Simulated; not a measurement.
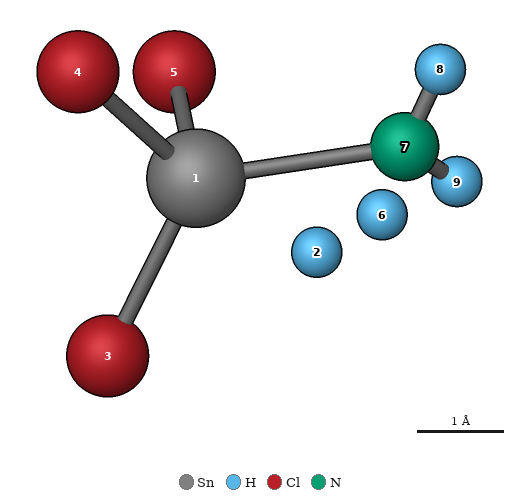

**Figure 1.** The starting structure (ball-and-stick view, seen at a tilt; atoms are numbered from 1 in the order of the input). Sticks mark near contacts.

## Geometry relaxation of SnNH4Cl3

System: SnNH4Cl3.
Method: RKS PBE0-D4/def2-SVP.

The input holds or restrains some coordinates. It belongs to a series of runs on one base structure; here: pulled along the bonds that form and break, towards end A. Figures and captions count atoms from 1; the log counts them from 0 in places.

**Output**
```
The last accepted step is kept in [file] (removed where the run ends without a failure and the disk answers)
Engine: dft, aarch64-unknown-linux-gnu
Functional definition: PBE0
  parameter a = 0.25
  parameter kappa = 0.804
  parameter beta = 0.06672455060314922
  exchange = (1 - a)*pbe_x(kappa = kappa, mu = beta*pi^2/3) + a*exact_x
  correlation = pbe_c(beta = beta)
1252 factors; integrals over basis functions are off by at most 4.6e-4 eV
mean field evaluation 1: about -44922.7055 eV, gradient 5.2e1 eV
mean field evaluation 2: about -44899.5501 eV, gradient 9.9e1 eV
mean field evaluation 4: about -44928.6818 eV, gradient 7.6e0 eV
mean field evaluation 8: about -44928.8823 eV, gradient 5.2e-1 eV
mean field evaluation 16: about -44928.8832 eV, gradient 4.7e-5 eV
mean field -44928.88316899 eV, -1651.1060025695 hartree, gradient 4.7e-5 eV, S^2 0.000000; 0 other end points of the search recorded, 0 dependent functions left out
the calculation of the forces begins
reference -44928.88319816 eV, -1651.1060036414 hartree; 42, 42 occupied and 72, 72 virtual orbitals, 1252 factors
relax step   1: F+E_penalty+E_count = -44929.14173388 eV  Δ(F+E_penalty+E_count) = +0.000e0 eV  max|allowed force component| = 1.833e0 eV/Å  E_restraint = 32.46546132 eV  max|allowed force component, restraints' pulls added| = 3.740e1 eV/Å  Δτ_max = 0.0000 Å  (29 SCF iters, accepted)
  distance Sn 0 - N 6 = 2.4592 Å
  distance H 5 - H 1 = 0.9832 Å
  distance Sn 0 - H 1 = 2.2452 Å
  distance H 5 - N 6 = 1.3433 Å
these checks for a lower state are left out or cut short: starts, cluster_reference, orbital_swaps, neighbouring_geometries, increment
1252 factors; integrals over basis functions are off by at most 4.9e-4 eV
mean field -44929.40572967 eV, -1651.1252063202 hartree, gradient 1.1e-5 eV, S^2 0.000000; 0 other end points of the search recorded, 0 dependent functions left out
[... from here on the field's lines of each further geometry are left out, up to the last ...]
relax step   2: F+E_penalty+E_count = -44929.65704862 eV  Δ(F+E_penalty+E_count) = -5.153e-1 eV  max|allowed force component| = 4.655e0 eV/Å  E_restraint = 15.84633884 eV  max|allowed force component, restraints' pulls added| = 2.546e1 eV/Å  Δτ_max = 0.1949 Å  (35 SCF iters, accepted)
relax step   3: F+E_penalty+E_count = -44930.22306981 eV  Δ(F+E_penalty+E_count) = -5.660e-1 eV  max|allowed force component| = 2.323e0 eV/Å  E_restraint = 5.64266268 eV  max|allowed force component, restraints' pulls added| = 1.170e1 eV/Å  Δτ_max = 0.1949 Å  (29 SCF iters, accepted)
relax step   4: F+E_penalty+E_count = -44930.34819317 eV  Δ(F+E_penalty+E_count) = -1.251e-1 eV  max|allowed force component| = 2.367e0 eV/Å  E_restraint = 0.94865360 eV  max|allowed force component, restraints' pulls added| = 4.814e0 eV/Å  Δτ_max = 0.1931 Å  (29 SCF iters, accepted)
relax step   5: F+E_penalty+E_count = -44930.80787370 eV  Δ(F+E_penalty+E_count) = -4.597e-1 eV  max|allowed force component| = 6.618e-1 eV/Å  E_restraint = 0.14016064 eV  max|allowed force component, restraints' pulls added| = 2.361e0 eV/Å  Δτ_max = 0.1999 Å  (35 SCF iters, accepted)
relax step   6: F+E_penalty+E_count = -44930.94674719 eV  Δ(F+E_penalty+E_count) = -1.389e-1 eV  max|allowed force component| = 7.027e-1 eV/Å  E_restraint = 0.04731840 eV  max|allowed force component, restraints' pulls added| = 1.699e0 eV/Å  Δτ_max = 0.1845 Å  (29 SCF iters, accepted)
relax step   7: F+E_penalty+E_count = -44930.94422380 eV  Δ(F+E_penalty+E_count) = +2.523e-3 eV  max|allowed force component| = 2.032e0 eV/Å  E_restraint = 0.00617942 eV  max|allowed force component, restraints' pulls added| = 2.327e0 eV/Å  Δτ_max = 0.1907 Å  (29 SCF iters, accepted)
relax step   8: F+E_penalty+E_count = -44930.97553818 eV  Δ(F+E_penalty+E_count) = -3.131e-2 eV  max|allowed force component| = 1.158e0 eV/Å  E_restraint = 0.00646732 eV  max|allowed force component, restraints' pulls added| = 1.158e0 eV/Å  Δτ_max = 0.1524 Å  (28 SCF iters, accepted)
the calculation of the forces begins
reference -44930.82077424 eV, -1651.1772082492 hartree; 42, 42 occupied and 72, 72 virtual orbitals, 1254 factors
relax step   9: F+E_penalty+E_count = -44931.05442285 eV  Δ(F+E_penalty+E_count) = -7.888e-2 eV  max|allowed force component| = 2.917e-1 eV/Å  E_restraint = 0.00314314 eV  max|allowed force component, restraints' pulls added| = 1.490e-1 eV/Å  Δτ_max = 0.1473 Å  (27 SCF iters, accepted)
```

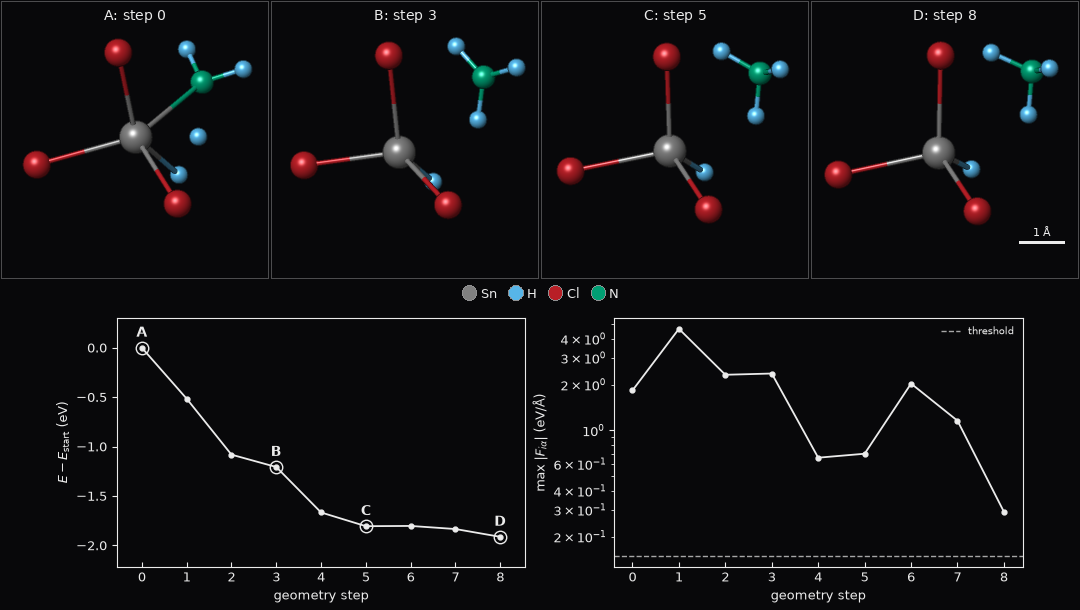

**Figure 2.** Frames of the restrained relaxation (ball-and-stick view, seen at a tilt) above the curves, on which the letters mark them (the first geometry is step 0 here and step 1 in the log).

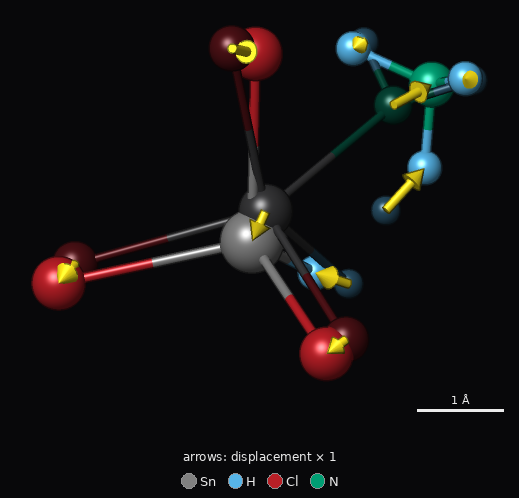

**Figure 3.** Start (faint) and end (solid) with the displacements as yellow arrows, at true length (ball-and-stick view, seen at a tilt). The two geometries are laid on each other by the best rigid fit. The largest move after the best rigid fit is that of H6, 0.70 Å. By element the largest moves are H 0.70 Å, N 0.68 Å, Cl 0.65 Å, Sn 0.39 Å. Distances before and after: Sn1–N7 2.459 → 3.413 Å, Sn1–H2 2.245 → 1.697 Å, H6–N7 1.343 → 1.016 Å, Sn1–Cl3 2.395 → 2.334 Å. New bonds form: H6–N7 (1.34 → 1.02 Å), Sn1–H2 (2.25 → 1.70 Å). Among the angles that change: H2–Sn1–Cl5 147.3° → 118.7°, H2–Sn1–Cl4 97.6° → 110.6°, H2–Sn1–Cl3 96.5° → 107.9°. The energy falls by 1.913 eV in 8 geometry steps. The largest force component goes from 1.8 to 0.29 eV/Å. (Atoms are counted from 1 in the order of the input.)

```
  distance Sn 0 - N 6 = 3.4127 Å
  distance H 5 - H 1 = 1.9249 Å
  distance Sn 0 - H 1 = 1.6970 Å
  distance H 5 - N 6 = 1.0160 Å
1254 factors; integrals over basis functions are off by at most 7.3e-4 eV
mean field -44930.82074478 eV, -1651.1772071664 hartree, gradient 1.7e-5 eV, S^2 0.000000; 1 other end points of the search recorded, 0 dependent functions left out
the calculation of the forces begins
reference -44930.82077424 eV, -1651.1772082492 hartree; 42, 42 occupied and 72, 72 virtual orbitals, 1254 factors
Total energy: -44931.05445232 eV, -1651.1857957601 hartree
Atom 0 at    -0.973845     0.798196    -0.370044 Å, force    -0.291730     0.082386    -0.213756 eV/Å
Atom 1 at    -1.058403    -0.879509    -0.129106 Å, force    -0.100053     0.164427    -0.034115 eV/Å
Atom 2 at    -1.919170     1.270787    -2.451146 Å, force    -0.012794     0.020489     0.016453 eV/Å
Atom 3 at    -2.213098     1.923345     1.251586 Å, force     0.059998    -0.013378     0.016640 eV/Å
Atom 4 at     1.122247     1.813691    -0.452853 Å, force     0.004975    -0.020591     0.049933 eV/Å
Atom 5 at     0.475047    -1.784364     0.602462 Å, force     0.194224    -0.018009     0.045887 eV/Å
Atom 6 at     1.425897    -1.426425     0.598733 Å, force     0.184584    -0.140837     0.085862 eV/Å
Atom 7 at     1.501791    -0.667157     1.271519 Å, force    -0.020723    -0.038004    -0.012939 eV/Å
Atom 8 at     1.639634    -1.048664    -0.321151 Å, force    -0.018481    -0.036483     0.046036 eV/Å
Dipole moment:    -0.089946    -0.278056     0.075226 e Å
```

**Trajectory as extended XYZ (Å, eV, eV/Å), 9 frames, from step=1 to step=9**
```
9
Properties=species:S:1:pos:R:3:forces:R:3 step=1 energy=-44929.14173
Sn   -0.5923    0.8015   -0.2846    0.1641  -1.1062   0.2992
H    -1.0733   -1.3504    0.1383   -1.1649   0.8232  -0.3940
Cl   -1.6245    0.8893   -2.4439    0.3193  -0.1291   0.6339
Cl   -1.9913    1.7730    1.3908    0.4071  -0.3681  -0.4189
Cl    1.0817    2.4578   -0.5246   -0.1956  -0.1929   0.0190
H    -0.1271   -1.5330    0.3336    1.8108   0.9655   0.0737
N     1.0562   -0.8988    0.3780   -1.8333  -0.3079  -0.1875
H     1.5156   -0.8942    1.2849    0.1645   0.2741   0.4366
H     1.7551   -1.2453   -0.2725    0.3280   0.0414  -0.4621
9
Properties=species:S:1:pos:R:3:forces:R:3 step=2 energy=-44929.65705
Sn   -0.7263    0.8136   -0.3089    1.0268  -1.6587   0.6146
H    -1.1963   -1.2089    0.0854   -0.4399   1.7107  -0.4799
Cl   -1.6252    0.8885   -2.4439   -0.1664   0.1076  -0.3650
Cl   -1.9917    1.7720    1.3905   -0.1385   0.1617   0.1432
Cl    1.0744    2.4517   -0.5240   -0.7779  -0.8541   0.1193
H     0.0432   -1.5421    0.3633    3.6994   1.2392   0.3252
N     1.1136   -1.0258    0.4168   -4.6550   0.0921  -0.8032
H     1.5324   -0.8958    1.3028    0.5523  -0.1379   1.3910
H     1.7760   -1.2532   -0.2821    0.8994  -0.6606  -0.9452
9
Properties=species:S:1:pos:R:3:forces:R:3 step=3 energy=-44930.22307
Sn   -0.8537    0.8207   -0.3301    1.9220  -1.7094   0.8616
H    -1.2835   -1.0428    0.0325   -0.0419   1.8561  -0.4407
Cl   -1.6321    0.8920   -2.4577   -0.5309   0.2689  -1.2204
Cl   -1.9987    1.7789    1.3974   -0.5531   0.5663   0.6208
Cl    1.0599    2.4357   -0.5217   -1.1998  -1.2394   0.1645
H     0.2204   -1.5789    0.4008    1.4373   0.0226   0.2464
N     1.1568   -1.1395    0.4497   -2.3227   0.7195  -0.5904
H     1.5411   -0.9004    1.3255    0.4934  -0.0184   1.1893
H     1.7900   -1.2659   -0.2965    0.7956  -0.4663  -0.8311
9
Properties=species:S:1:pos:R:3:forces:R:3 step=4 energy=-44930.34819
Sn   -0.9622    0.8406   -0.3489    2.3668  -0.6616   0.6349
H    -1.3323   -0.8627   -0.0170    0.1478   0.8026  -0.1593
Cl   -1.6516    0.9023   -2.4991   -0.6079   0.3371  -1.3606
Cl   -2.0202    1.8000    1.4193   -0.6792   0.6955   0.7252
Cl    1.0217    2.3984   -0.5170   -1.3561  -1.3287   0.1674
H     0.3076   -1.6523    0.4324    0.9830   0.0291   0.1663
N     1.2498   -1.2599    0.4914   -2.1105  -0.0880  -0.3315
H     1.5660   -0.8958    1.3519    0.5014   0.2798   0.8645
H     1.8211   -1.2707   -0.3128    0.7546  -0.0659  -0.7070
9
Properties=species:S:1:pos:R:3:forces:R:3 step=5 energy=-44930.80787
Sn   -0.9137    0.8390   -0.3464    0.3914  -0.2096   0.1593
H    -1.1648   -0.8342   -0.0066    0.0744   0.5139  -0.1320
Cl   -1.7623    1.0548   -2.4851   -0.2555   0.1470  -0.3902
Cl   -2.1244    1.8994    1.3205   -0.2421   0.2233   0.1661
Cl    0.9909    2.2527   -0.4880   -0.3278  -0.6618   0.1243
H     0.3966   -1.8177    0.5009    0.2894   0.1175   0.0259
N     1.3275   -1.4250    0.5427    0.2364  -0.1896   0.0941
H     1.5061   -0.7876    1.3096   -0.0638  -0.0184  -0.1927
H     1.7443   -1.1815   -0.3476   -0.1023   0.0777   0.1452
9
Properties=species:S:1:pos:R:3:forces:R:3 step=6 energy=-44930.94675
Sn   -0.9293    0.8184   -0.3459    0.0124  -0.0565   0.0212
H    -1.1157   -0.8547   -0.0285    0.0149   0.3895  -0.0897
Cl   -1.8202    1.1284   -2.4669   -0.1320   0.0892  -0.2001
Cl   -2.1741    1.9324    1.2709   -0.1076   0.0946   0.0821
Cl    1.0500    2.0851   -0.4383   -0.1618  -0.4127   0.0803
H     0.4419   -1.8167    0.5387    0.1833   0.0229   0.0289
N     1.3775   -1.4315    0.5556    0.0270  -0.7027   0.2692
H     1.4879   -0.7295    1.2674    0.0462   0.3199   0.1313
H     1.6820   -1.1321   -0.3530    0.1176   0.2558  -0.3232
9
Properties=species:S:1:pos:R:3:forces:R:3 step=7 energy=-44930.94422
Sn   -0.9251    0.7917   -0.3519   -0.7597   0.2425  -0.1637
H    -1.0877   -0.8638   -0.0310    0.0145   0.1058  -0.0609
Cl   -1.8685    1.1992   -2.4569    0.0846  -0.0229   0.1146
Cl   -2.2025    1.9466    1.2308    0.0809  -0.0452  -0.0443
Cl    1.1057    1.9083   -0.3938    0.2006  -0.0889   0.0290
H     0.4776   -1.8267    0.5630    0.2593  -0.0115   0.0539
N     1.4409   -1.4867    0.5849    0.3289   2.0320  -0.5638
H     1.4437   -0.6358    1.2111   -0.0180  -1.2846  -0.5278
H     1.6160   -1.0329   -0.3562   -0.1910  -0.9273   1.1630
9
Properties=species:S:1:pos:R:3:forces:R:3 step=8 energy=-44930.97554
Sn   -0.9984    0.7969   -0.3690   -0.1036   0.1327  -0.0847
H    -0.9877   -0.8767   -0.0488   -0.2154   0.2597  -0.1011
Cl   -1.8944    1.2553   -2.4784    0.0234  -0.0271   0.1022
Cl   -2.2312    1.9800    1.2212    0.0308  -0.0604  -0.0454
Cl    1.1338    1.7612   -0.3656   -0.1285   0.0627  -0.0440
H     0.5393   -1.8447    0.6175    0.5680  -0.0584   0.0057
N     1.4594   -1.3916    0.5527   -0.5531  -0.0513   0.1020
H     1.4495   -0.6557    1.2869    0.2458  -0.3478  -1.0931
H     1.5298   -1.0248   -0.4163    0.1327   0.0899   1.1583
9
Properties=species:S:1:pos:R:3:forces:R:3 step=9 energy=-44931.05442
Sn   -0.9738    0.7982   -0.3700   -0.2917   0.0824  -0.2138
H    -1.0584   -0.8795   -0.1291   -0.1001   0.1644  -0.0341
Cl   -1.9192    1.2708   -2.4511   -0.0128   0.0205   0.0165
Cl   -2.2131    1.9233    1.2516    0.0600  -0.0134   0.0166
Cl    1.1222    1.8137   -0.4529    0.0050  -0.0206   0.0499
H     0.4750   -1.7844    0.6025    0.1942  -0.0180   0.0459
N     1.4259   -1.4264    0.5987    0.1846  -0.1408   0.0859
H     1.5018   -0.6672    1.2715   -0.0207  -0.0380  -0.0129
H     1.6396   -1.0487   -0.3212   -0.0185  -0.0365   0.0460
```

This output came from the following input.

**Input file**
```yaml
crystal:
  periodic: [false, false, false]
  atoms:
    - { symbol: Sn, position_ang: [-0.5923, 0.8015, -0.2846] }
    - { symbol: H, position_ang: [-1.0733, -1.3504, 0.1383] }
    - { symbol: Cl, position_ang: [-1.6245, 0.8893, -2.4439] }
    - { symbol: Cl, position_ang: [-1.9913, 1.773, 1.3908] }
    - { symbol: Cl, position_ang: [1.0817, 2.4578, -0.5246] }
    - { symbol: H, position_ang: [-0.1271, -1.533, 0.3336] }
    - { symbol: "N", position_ang: [1.0562, -0.8988, 0.378] }
    - { symbol: H, position_ang: [1.5156, -0.8942, 1.2849] }
    - { symbol: H, position_ang: [1.7551, -1.2453, -0.2725] }
basis:
  gaussian: { orbitals: def2-SVP }
hamiltonian:
  xc: pbe0
  dispersion: d4
relax:
  f_tol: 0.15
  max_steps: 25
  restrain:
    - { distance: [0, 6], at: 3.4, k: 30.0 }
    - { distance: [5, 1], at: 1.92, k: 30.0 }
    - { distance: [0, 1], at: 1.7, k: 30.0 }
    - { distance: [5, 6], at: 1.02, k: 30.0 }
```

Launch command:
```bash
dft run input.yaml --threads 2 --pin off --max-ram 3072MiB --backend cpu --events-out ev --progress --plain --runs-dir out
```

**Summary**

```tsv
quantity	value
outcome	converged under the restraints of the input
total energy	−44931.0545 eV
mean-field energy	−44930.8208 eV
largest force (length of the vector) at the end, held atoms and coordinates included	0.371 eV/Å
hardware	2 threads of Arm Neoverse V1, 24 GiB of memory available, shared host
wall time	42 s (CPU time 79 s)
peak memory	0.31 GiB
```
